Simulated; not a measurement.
# The stack of 1T-SiS2 under 2H-WSe2, shifted by a third of the diagonal between two gates

How do the bands of the stack of 1T-SiS2 under 2H-WSe2, shifted by a third of the diagonal follow a displacement field between two gates?

Main program and level: unnamed code; plane-wave DFT, PBE-D3(BJ), built-in PAW.

## Step 1: Set-up

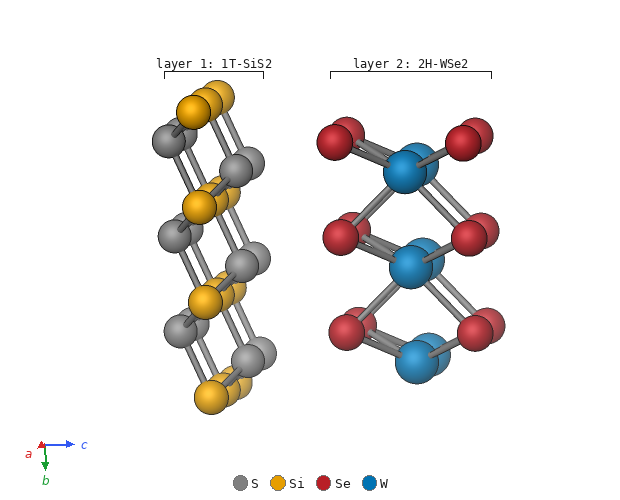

The cell as given, from the side, with the c axis across the page (sulfur grey, silicon orange, selenium red, tungsten blue). 2×3×1 cells are drawn. Some periodic images of atoms are drawn too.

The cell holds 6 atoms: 2 S, 1 Si, 2 Se and 1 W. Its edges and angles: a = 3.310 Å, b = 3.310 Å, c = 48.179 Å, α = 90.0°, β = 90.0°, γ = 120.0°. Regions: layer 1: 1T-SiS2, 3 atoms (2 S and 1 Si); layer 2: 2H-WSe2, 3 atoms (2 Se and 1 W). Vacuum lies along c.

Structure file:

```cif
data_structure
_symmetry_space_group_name_H-M 'P 1'
_symmetry_Int_Tables_number 1
_cell_length_a 3.3100
_cell_length_b 3.3100
_cell_length_c 48.1792
_cell_angle_alpha 90.000
_cell_angle_beta 90.000
_cell_angle_gamma 120.000
_cell_volume 457.14
loop_
_atom_site_label
_atom_site_type_symbol
_atom_site_fract_x
_atom_site_fract_y
_atom_site_fract_z
_atom_site_occupancy
S1 S 0.66667 0.33333 0.41097 1
Si2 Si 0.00000 0.00000 0.42953 1
S3 S 0.33333 0.66667 0.44809 1
Se4 Se 0.66667 0.33333 0.51140 1
W5 W 0.33333 0.66667 0.55022 1
Se6 Se 0.66667 0.33333 0.58903 1
```

## Step 2: Relaxation

The starting cell is a guess, so the in-plane lattice and the atoms are relaxed first, with the slab cut off from its images along the normal.

File input.yaml:

```yaml
crystal:
  lattice:
    - [3.31, 0.0, 0.0]
    - [-1.655, 2.8665440865, 0.0]
    - [0.0, 0.0, 48.1792023162]
  atoms:
    - { symbol: S, position: [0.6666666667, 0.3333333333, 0.4109657082] }
    - { symbol: Si, position: [0.0, 0.0, 0.4295302993] }
    - { symbol: S, position: [0.3333333333, 0.6666666667, 0.4480948904] }
    - { symbol: Se, position: [0.6666666667, 0.3333333333, 0.5114002142] }
    - { symbol: W, position: [0.3333333333, 0.6666666667, 0.550217253] }
    - { symbol: Se, position: [0.6666666667, 0.3333333333, 0.5890342918] }
  periodic: [true, true, false]
kpoints:
  mp_grid: { grid: [12, 12, 1] }
hamiltonian:
  xc: pbe
  dispersion: d3bj
scf:
  occupations: { method: fermi_dirac, width: 0.05 }
  convergence: { dr2_threshold: 1.0e-09 }
relax:
  f_tol: 0.004
  max_steps: 90
  cell: {}
output:
  write_potential: true
  write_density: true
  volumetric_format: npy
```

On the command line:

```console
dft run input.yaml --threads 4 --pin off --max-ram 6144MiB --backend cpu --events-out ev --progress --plain --runs-dir out
```

Numbers of over 12 decimals in the logs are rounded to 6 here.

Output:

```text
Warning: relax.cell: scf.convergence.dr2_threshold = 1e-9 eV is looser than the 1.73818950154e-10 eV advised for a relaxation that steers and ends on the stress (1e-10 eV for each atom of the cell: 6, times the square of relax.cell.stress_2d_tol = 0.05 N/m over 18.6 Å (the atoms' height at the walk's start and 5 Å past either face), 2.691e-2 GPa, over a crystal's default 0.05). What an SCF threshold leaves in a stress goes as its square root, and in the free energy as the threshold itself, and one threshold admits the most on a small cell: [figures from the program's tests cut] Set scf.convergence.dr2_threshold to 1.73818950154e-10 eV or tighter. [rest of the remark cut]
Engine: dft, x86_64-unknown-linux-gnu
Pseudopotentials: kind: paw
Pseudopotential: S, paw, valence charge 6, recommended cutoff 420 eV (normal), S.paw
Pseudopotential: Si, paw, valence charge 4, recommended cutoff 420 eV (normal), Si.paw
Pseudopotential: Se, paw, valence charge 16, recommended cutoff 420 eV (normal), Se.paw
Pseudopotential: W, paw, valence charge 14, recommended cutoff 420 eV (normal), W.paw
Functional definition: PBE
  parameter kappa = 0.804
  parameter beta = 0.066725
  exchange = pbe_x(kappa = kappa, mu = beta*pi^2/3)
  correlation = pbe_c(beta = beta)
Crystal: 6 atoms, lattice volume = 457.137 Å³
Basis set: ecut = 420 eV, 9113 PW (Γ), exchange–correlation on 48×48×648 points (8 copies of the dense FFT grid, shifted against one another)
Bands: 38, of which v1, the nominal top of the filled ones, is band 31 counted from 1 (30 counted from 0)
Symmetry: 6 space group operations
Space group: P3m1 (ITA 156), of the structure as read, at distance tolerance 7.7e-5 Å
k-points: 19 of 144 (time reversal used)
Non-local potential: S, projectors of the file, l = 0: 2, l = 1: 2, l = 2: 2
Non-local potential: Si, projectors of the file, l = 0: 2, l = 1: 2, l = 2: 2
Non-local potential: Se, projectors of the file, l = 0: 2, l = 1: 2, l = 2: 3, l = 3: 1
Non-local potential: W, projectors of the file, l = 0: 3, l = 1: 2, l = 2: 2, l = 3: 1
PAW form: soft (Blöchl's): semilocal exchange-correlation on the pseudo side does not see the compensation charge
PAW one-centre angular grid: S, 110 points (default); XC on 64 Gauss nodes
PAW one-centre angular grid: Si, 110 points (default); XC on 64 Gauss nodes
PAW one-centre angular grid: Se, 590 points (default); XC on 64 Gauss nodes
PAW one-centre angular grid: W, 590 points (default); XC on 64 Gauss nodes
Initial density: superposition of atomic densities (neutral atoms: chi_scale 0, normalization atom), corrected by the library's trained network
Initial wavefunctions: pseudopotential atomic-orbital guess
Functional: x = pbe(κ = 0.804, μ = 0.219515), c = pbe(β = 0.066725)
SCF iter   1: F=—  HF=-23765.036734 eV  |F-HF|=—  |Δ(HF+E_count)|=         —  Δρ=2.56e-3  dr2=4.73e-1  ethr=1.77e-3  ⟨swp⟩=16.6  Hψ=5333  notcnv=0
preconditioner: auto → Resta (q_TF=auto, 1.956 Å⁻¹)  ε∞=2.2  [insulator: Δε(μ)=0.708 eV  Ē_g=9.107 eV  σ=0.050 eV  W_gap=1.00  n_scr=28 (ndim 8)  ℏωp=10.1 eV  f_vac=0.743  D(μ)=0.00/eV (n_scr^D=0)  ε∞_Penn≈2.2  vacuum switching on, ρ_ref=6.0e-3 e/Å³]
SCF iter   2: F=—  HF=-23765.115474 eV  |F-HF|=—  |Δ(HF+E_count)|=   7.87e-2  Δρ=5.11e-3  dr2=1.97e0  ethr=7.62e-4  ⟨swp⟩=4.2  Hψ=1358  notcnv=0  defer=27  recentre
preconditioner: auto → LDOS  [metal: Δε(μ)=0.110 eV  Ē_g=9.356 eV  σ=0.050 eV  W_gap=0.49  n_scr=28 (ndim 8)  ℏωp=10.1 eV  f_vac=0.743  D(μ)=0.35/eV (n_scr^D=4)  β→1.0]
SCF iter   3: F=—  HF=-23765.020537 eV  |F-HF|=—  |Δ(HF+E_count)|=   9.49e-2  Δρ=2.31e-3  dr2=4.28e-1  ethr=7.62e-4  ⟨swp⟩=3.9  Hψ=1266  notcnv=0  defer=27
SCF iter   4: F=—  HF=-23764.988966 eV  |F-HF|=—  |Δ(HF+E_count)|=   3.16e-2  Δρ=1.06e-3  dr2=1.47e-2  ethr=6.90e-4  ⟨swp⟩=2.4  Hψ=999  notcnv=0  defer=27
SCF iter   5: F=—  HF=-23764.988822 eV  |F-HF|=—  |Δ(HF+E_count)|=   1.45e-4  Δρ=4.52e-4  dr2=9.30e-4  ethr=2.38e-5  ⟨swp⟩=3.0  Hψ=1395  notcnv=0  defer=29
SCF iter   6: F=—  HF=-23764.989169 eV  |F-HF|=—  |Δ(HF+E_count)|=   3.47e-4  Δρ=2.88e-4  dr2=6.15e-4  ethr=1.50e-6  ⟨swp⟩=3.3  Hψ=1580  notcnv=0  defer=26
SCF iter   7: F=—  HF=-23764.989280 eV  |F-HF|=—  |Δ(HF+E_count)|=   1.11e-4  Δρ=2.01e-4  dr2=6.35e-4  ethr=9.91e-7  ⟨swp⟩=2.4  Hψ=926  notcnv=0  defer=26
SCF iter   8: F=—  HF=-23764.989256 eV  |F-HF|=—  |Δ(HF+E_count)|=   2.36e-5  Δρ=7.50e-5  dr2=7.06e-5  ethr=9.91e-7  ⟨swp⟩=1.8  Hψ=787  notcnv=0  defer=26
SCF iter   9: F=—  HF=-23764.989247 eV  |F-HF|=—  |Δ(HF+E_count)|=   9.33e-6  Δρ=2.16e-5  dr2=5.65e-6  ethr=1.14e-7  ⟨swp⟩=2.7  Hψ=1154  notcnv=0  defer=26
SCF iter  10: F=—  HF=-23764.989253 eV  |F-HF|=—  |Δ(HF+E_count)|=   6.16e-6  Δρ=9.23e-6  dr2=2.31e-6  ethr=9.11e-9  ⟨swp⟩=3.1  Hψ=1493  notcnv=0  defer=26
SCF iter  11: F=—  HF=-23764.989253 eV  |F-HF|=—  |Δ(HF+E_count)|=   3.30e-7  Δρ=3.24e-6  dr2=5.00e-8  ethr=3.73e-9  ⟨swp⟩=3.0  Hψ=1103  notcnv=0  defer=26
SCF iter  12: F=—  HF=-23764.989253 eV  |F-HF|=—  |Δ(HF+E_count)|=   1.65e-8  Δρ=1.72e-6  dr2=1.68e-8  ethr=8.06e-11  ⟨swp⟩=3.2  Hψ=1576  notcnv=0  defer=26
SCF iter  13: F=—  HF=-23764.989253 eV  |F-HF|=—  |Δ(HF+E_count)|=   8.17e-9  Δρ=7.76e-7  dr2=7.80e-9  ethr=2.71e-11  ⟨swp⟩=3.1  Hψ=1131  notcnv=0  defer=26
SCF iter  14: F=—  HF=-23764.989253 eV  |F-HF|=—  |Δ(HF+E_count)|=   1.23e-9  Δρ=3.57e-7  dr2=3.89e-9  ethr=1.26e-11  ⟨swp⟩=2.8  Hψ=953  notcnv=0  defer=26
SCF iter  15: F=-23764.989253 eV  HF=-23764.989253 eV  |F-HF|=8.00e-11  |Δ(HF+E_count)|=  1.09e-10  Δρ=1.40e-7  dr2=2.64e-10  ethr=1.61e-12  ⟨swp⟩=10.5  Hψ=5712  notcnv=0
SCF 1 converged in 15 iterations: F = -23764.989253 eV  dr2 = 2.64e-10
  greatest PAW one-centre occupation: 1.000 electrons in one spin orbital (limit 2), on the Se atom at site 3 (counted from 0), in its partial waves of l = 2
relax step   1: F+E_penalty+E_count = -23764.98925253 eV  Δ(F+E_penalty+E_count) = +0.000e0 eV  max|allowed force component| = 6.170e0 eV/Å  Δτ_max = 0.0000 Å  P = +14.442 N/m  Ω = 457.137 Å³  fix = [c, alpha, beta]  reactions: c +0.000 N/m  (15 SCF iters, accepted)
Crystal: 6 atoms, lattice volume = 458.681 Å³
Initial density: handed on by an earlier stage of this run
Initial wavefunctions: those handed on with the density
iter 1 solved again at ethr=8.88e-4 eV; its pass at ethr=3.10e-3 eV (dr2=5.50e-1 eV) is discarded
SCF iter   1: F=—  HF=-23767.447783 eV  |F-HF|=—  |Δ(HF+E_count)|=         —  Δρ=8.21e-3  dr2=5.43e-1  ethr=8.88e-4  ⟨swp⟩=2.0  Hψ=5012  notcnv=0
[...]
relax step   3: F+E_penalty+E_count = -23768.22589980 eV  Δ(F+E_penalty+E_count) = -8.908e-1 eV  max|allowed force component| = 8.762e-1 eV/Å  Δτ_max = 0.1945 Å  P = +0.560 N/m  Ω = 451.827 Å³  energy of the carried Pulay correction = +1.791e-4 eV  fix = [c, alpha, beta]  reactions: c +0.000 N/m  (11 SCF iters, accepted)
[...]
relax step   4: F+E_penalty+E_count = -23768.24157206 eV  Δ(F+E_penalty+E_count) = -1.567e-2 eV  max|allowed force component| = 8.021e-1 eV/Å  Δτ_max = 0.2000 Å  P = +0.425 N/m  Ω = 444.627 Å³  energy of the carried Pulay correction = +4.254e-4 eV  fix = [c, alpha, beta]  reactions: c +0.000 N/m  (11 SCF iters, accepted)
[...]
relax step   5: F+E_penalty+E_count = -23768.27245247 eV  Δ(F+E_penalty+E_count) = -3.088e-2 eV  max|allowed force component| = 1.104e-1 eV/Å  Δτ_max = 0.1965 Å  P = -0.511 N/m  Ω = 449.778 Å³  energy of the carried Pulay correction = +2.488e-4 eV  fix = [c, alpha, beta]  reactions: c -0.000 N/m  (13 SCF iters, accepted)
[...]
relax step   6: F+E_penalty+E_count = -23768.28399716 eV  Δ(F+E_penalty+E_count) = -1.154e-2 eV  max|allowed force component| = 7.144e-2 eV/Å  Δτ_max = 0.1407 Å  P = -0.183 N/m  Ω = 448.807 Å³  energy of the carried Pulay correction = +2.819e-4 eV  fix = [c, alpha, beta]  reactions: c -0.000 N/m  (11 SCF iters, accepted)
[...]
relax step   7: F+E_penalty+E_count = -23768.28462738 eV  Δ(F+E_penalty+E_count) = -6.302e-4 eV  max|allowed force component| = 1.652e-2 eV/Å  Δτ_max = 0.0265 Å  P = +0.015 N/m  Ω = 448.107 Å³  energy of the carried Pulay correction = +3.058e-4 eV  fix = [c, alpha, beta]  reactions: c +0.000 N/m  (10 SCF iters, accepted)
[...]
relax step   8: F+E_penalty+E_count = -23768.28466949 eV  Δ(F+E_penalty+E_count) = -4.211e-5 eV  max|allowed force component| = 1.618e-3 eV/Å  Δτ_max = 0.0061 Å  P = -0.001 N/m  Ω = 448.131 Å³  energy of the carried Pulay correction = +3.050e-4 eV  fix = [c, alpha, beta]  reactions: c -0.000 N/m  (8 SCF iters, accepted)
Initial wavefunctions: pseudopotential atomic-orbital guess (no wavefunctions were taken with the density)
iter 1 solved again at ethr=2.20e-7 eV; its pass at ethr=3.10e-3 eV (dr2=1.37e-4 eV) is discarded
SCF iter   1: F=—  HF=-23768.284420 eV  |F-HF|=—  |Δ(HF+E_count)|=         —  Δρ=1.22e-5  dr2=9.79e-8  ethr=2.20e-7  ⟨swp⟩=6.4  Hψ=8566  notcnv=0
eigensolver tolerance schedule: the retry pair's looser diagonalisation over-reported the residual by 1394.15 of it (diagonalisation noise at 0.11 of the residual, at the tolerance the schedule requests for it); recorded, not acted on — ethr = c·dr2/N_el stays at c = 1.0e-1
preconditioner: auto → LDOS  [insulator: Δε(μ)=0.239 eV  Ē_g=9.319 eV  σ=0.050 eV  W_gap=0.83  n_scr=30 (ndim 8)  ℏωp=10.2 eV  f_vac=0.735  D(μ)=0.11/eV (n_scr^D=2)  ε∞_Penn≈2.2  β→1.0]
SCF iter   2: F=—  HF=-23768.284369 eV  |F-HF|=—  |Δ(HF+E_count)|=   5.11e-5  Δρ=2.16e-6  dr2=7.77e-8  ethr=1.58e-10  ⟨swp⟩=5.1  Hψ=2469  notcnv=0
SCF iter   3: F=—  HF=-23768.284369 eV  |F-HF|=—  |Δ(HF+E_count)|=   1.06e-8  Δρ=2.54e-6  dr2=1.29e-7  ethr=1.25e-10  ⟨swp⟩=3.0  Hψ=1499  notcnv=0
SCF iter   4: F=—  HF=-23768.284369 eV  |F-HF|=—  |Δ(HF+E_count)|=   1.52e-8  Δρ=7.21e-7  dr2=7.87e-9  ethr=1.25e-10  ⟨swp⟩=2.9  Hψ=1124  notcnv=0
SCF iter   5: F=—  HF=-23768.284369 eV  |F-HF|=—  |Δ(HF+E_count)|=   2.23e-9  Δρ=2.64e-7  dr2=1.76e-9  ethr=1.27e-11  ⟨swp⟩=4.0  Hψ=1734  notcnv=0
SCF iter   6: F=-23768.284369 eV  HF=-23768.284369 eV  |F-HF|=2.80e-10  |Δ(HF+E_count)|=  3.09e-10  Δρ=9.76e-8  dr2=6.38e-11  ethr=1.61e-12  ⟨swp⟩=17.1  Hψ=6016  notcnv=0
SCF 9 converged in 6 iterations: F = -23768.284369 eV  dr2 = 6.38e-11
relax step   9: F+E_penalty+E_count = -23768.28436851 eV  Δ(F+E_penalty+E_count) = +3.010e-4 eV  max|allowed force component| = 1.585e-3 eV/Å  Δτ_max = 0.0000 Å  P = -0.003 N/m  Ω = 448.131 Å³  fix = [c, alpha, beta]  reactions: c -0.000 N/m  stress off target by 2.97e-3 N/m on what of the cell is left free  SCF on the basis re-selected at this cell (its energy is not comparable with the rows above)  (6 SCF iters)
basis re-selected at this cell: Δ(F+E_penalty+E_count) = +3.010e-4 eV, ΔP = -0.001 N/m vs the last step (what re-selecting the basis moved, of the pressure what is left beyond the Pulay correction that the steps carried, after the strain that the cell walked since its last selection, with what the two solves' SCF thresholds leave and, on support functions, any second-order correction that the steps lacked; it is no m [...]
WARN: The output density's exchange-correlation potential varies sharply where the density is thin. Do not read a vacuum level from v_tot or v_xc, or from such a field of the output density. On a cell that repeats whose density bears no net charge and no dipole along the vacuum's axis use v_es (v_loc + v_h of the components); under efield.dipole_correction with no amplitude use v_es + v_field, which holds any externa [...]
SCF converged after 6 iterations
Free energy (F): -23768.284369 eV
Harris-Foulkes:  -23768.284369 eV  (|F-HF|=2.80e-10)
Internal energy: -23768.283198 eV  (E = F + TS)
E sigma→0 (E₀):  -23768.283783 eV
Entropy (-TS):   -0.001170 eV (-0.195 meV/atom)
Fermi energy:    -5.037374 eV
--- Per-component energies (eV) ---
  E_band       = -1849.884204
  E_kinetic    = 949.306732
  E_local      = -330575.526462  (includes V_loc(G=0)·N_el)
  E_nonlocal   = -1109.332673
  E_hartree    = 164623.521117
  E_xc         = -727.820324
  E_vxc        = -661.084446  (∫ρ·V_xc dr)
  E_paw        = -14098.776525  (= ΣΔE_a)
  E_vpaw       = 299.711304  (= ΣTr[D̂ρ^β])
  E_aug_tail   = -0.001252  (compensation charges beyond the density's cutoff)
  E_ewald      = 157172.454060
  E_disp       = -2.107871  (pairwise vdW)
  E_smearing   = -0.001170  (= −TS)
  E_closure    = -0.000000  (closes the sum)
  Σ components = -23768.284369   (vs F -23768.284369, Δ=0.00e0)
--- Forces (eV/Å), atoms counted from 1 ---
  atom   1  S      0.00000000    -0.00000000     0.00158458
  atom   2  Si     0.00000000    -0.00000000    -0.00039273
  atom   3  S      0.00000000     0.00000000    -0.00145673
  atom   4  Se     0.00000000    -0.00000000    -0.00015563
  atom   5  W      0.00000000     0.00000000    -0.00049088
  atom   6  Se     0.00000000    -0.00000000     0.00091115
  max |Σ_I F_I| component: 2.37e-7 eV/Å
--- 2D stress c σ (N/m, compression-positive) ---
       -0.002970      -0.000000      -0.000000
       -0.000000      -0.002970       0.000000
       -0.000000       0.000000      -0.000000
  P = ½ c Tr σ = -0.0030 N/m
--- Band table (eV; the first three rows and the last of 19) ---
  k-point 0: bands = [... 27 lower, -6.7289, -6.2777, -6.2777, -5.4078, -2.2640, -2.1259, -2.1259, -1.9824, ... 3 higher]
  k-point 1: bands = [... 27 lower, -6.4689, -6.4124, -6.2072, -5.4452, -2.4333, -2.3724, -2.1198, -2.0281, ... 3 higher]
  k-point 2: bands = [... 27 lower, -6.8835, -6.3801, -6.3390, -5.6730, -2.9815, -2.6728, -2.4975, -2.4248, ... 3 higher]
  k-point 18: bands = [... 27 lower, -7.7382, -7.4244, -7.2760, -5.1469, -3.4230, -3.3439, -2.2851, -1.6753, ... 3 higher]
  the weakly bound empty levels are not read free of the cell's end (no_gap_told)
--- Relaxed structure (8 steps of the walk, 8 accepted, 1 SCFs on fresh bases) ---
  F+E_penalty+E_count = -23768.28436851 eV   max|allowed force component| = 1.585e-3 eV/Å   (the final SCF, on the basis selected at the relaxed cell)
  cell:  # Å, volume = 448.1312 Å³
    - [3.277234, 0.0, 0]
    - [-1.638617, 2.838168, 0]
    - [0, 0, 48.1792023162]
  atoms:
    - { symbol: S, position: [0.666667, 0.333333, 0.399832] }
    - { symbol: Si, position: [-2.886953332722265e-17, -1.8503717076816656e-17, 0.427281] }
    - { symbol: S, position: [0.333333, 0.666667, 0.454708] }
    - { symbol: Se, position: [0.666667, 0.333333, 0.517458] }
    - { symbol: W, position: [0.333333, 0.666667, 0.552470] }
    - { symbol: Se, position: [0.666667, 0.333333, 0.587494] }
```

The job ended after 59 s (4 threads of AMD EPYC 9R14 (Zen 4), shared host; peak memory 0.99 GiB).

Relaxation path:

| step | energy less that of the first step (eV) | largest force component (eV/Å) | volume (Å³) |
| --- | --- | --- | --- |
| 1 | 0.0000 | 6.1699 | 457.14 |
| 2 | -2.3459 | 3.8104 | 458.68 |
| 3 | -3.2366 | 0.8762 | 451.83 |
| 4 | -3.2523 | 0.8021 | 444.63 |
| 5 | -3.2832 | 0.1105 | 449.78 |
| 6 | -3.2947 | 0.0714 | 448.81 |
| 7 | -3.2954 | 0.0165 | 448.11 |
| 8 | -3.2954 | 0.0016 | 448.13 |
| 9* | -3.2951 | 0.0016 | 448.13 |

Relaxation steps marked * repeat the geometry before them on a plane-wave basis chosen anew for their cell, so energy and pressure can jump there.

Forces are held to the 6 operations that the run works with; a distortion that breaks them can't arise in this run.

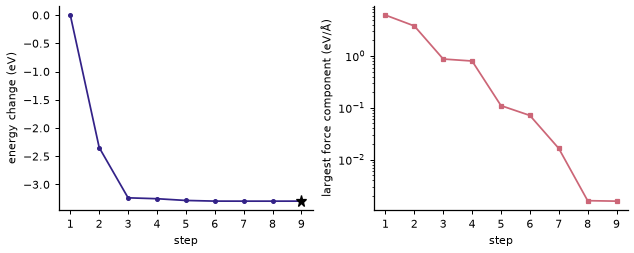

Energy and largest force along the relaxation. Stars mark steps on a basis chosen anew.

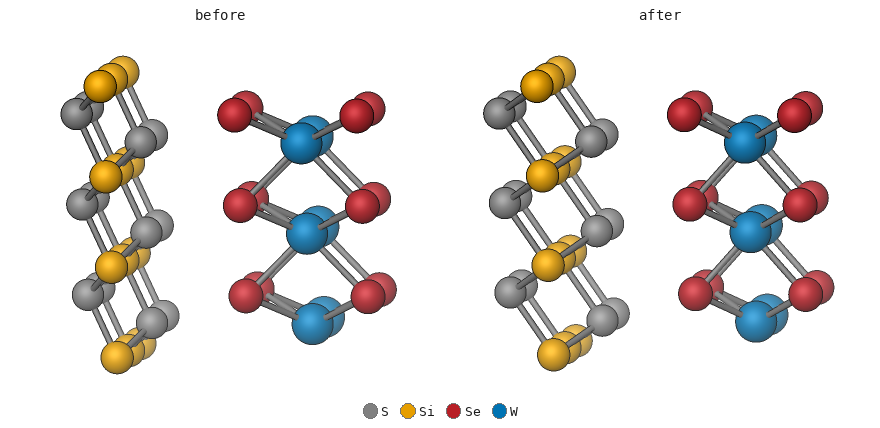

Before and after, at one scale.

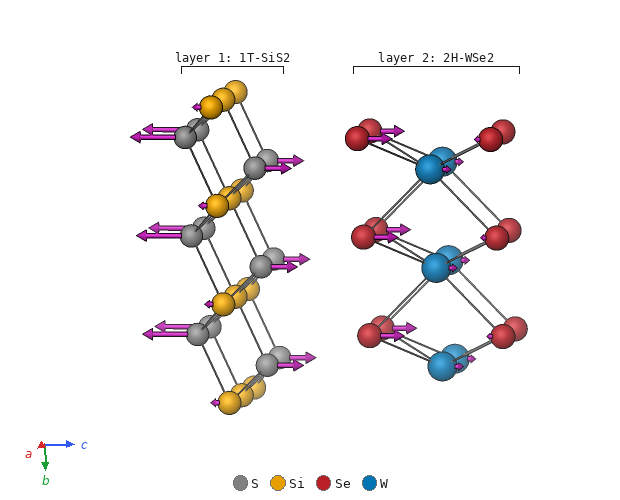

Displacements in the relaxation, exaggerated, measured against the changing cell; the longest in the cell stands for 0.54 Å. 2×3×1 cells are drawn. Some periodic images of atoms are drawn too.

| cell as run | before | after | change |
| --- | --- | --- | --- |
| a (Å) | 3.310 | 3.277 | -1.0 % |
| b (Å) | 3.310 | 3.277 | -1.0 % |

The atoms that moved most (Å, along periodic axes as changes of fractional coordinates times the final cell, across vacuum about the mean position):

| atom | dx | dy | dz | length |
| --- | --- | --- | --- | --- |
| S1 | 0.000 | 0.000 | -0.536 | 0.536 |
| S3 | 0.000 | 0.000 | 0.319 | 0.319 |
| Se4 | 0.000 | 0.000 | 0.292 | 0.292 |
| W5 | 0.000 | 0.000 | 0.109 | 0.109 |
| Si2 | 0.000 | 0.000 | -0.108 | 0.108 |
| Se6 | 0.000 | 0.000 | -0.074 | 0.074 |

The relaxed structure:

```xyz
6
Lattice="3.2772 0.0000 0.0000 -1.6386 2.8382 0.0000 0.0000 0.0000 48.1792" Properties=species:S:1:pos:R:3
S     1.6386    0.9461   19.2636
Si    0.0000    0.0000   20.5860
S     0.0000    1.8921   21.9075
Se    1.6386    0.9461   24.9307
W     0.0000    1.8921   26.6176
Se    1.6386    0.9461   28.3050
```

This step gave:

```yaml
energy_at_zero_smearing: -23768.2838 eV
```

The lattice constant a goes from 3.310 to 3.277 Å.

(Part 1 of 3 ends here.)

[Logs are printed without paths, hosts, clocks, repeated set-up lines and the standing remarks that a program may print on its own settings, such as how far it seeks lower states.]

[Hosts, paths, dates, database ids (printed as entryN), source tags and the programs' standing remarks are cut or masked in the printed files.]

[Maps of the electrostatic potential energy from the program leave out the sawtooth potential of an applied field or a dipole correction, so their vacuum need not be flat; planar profiles and work functions include it.]
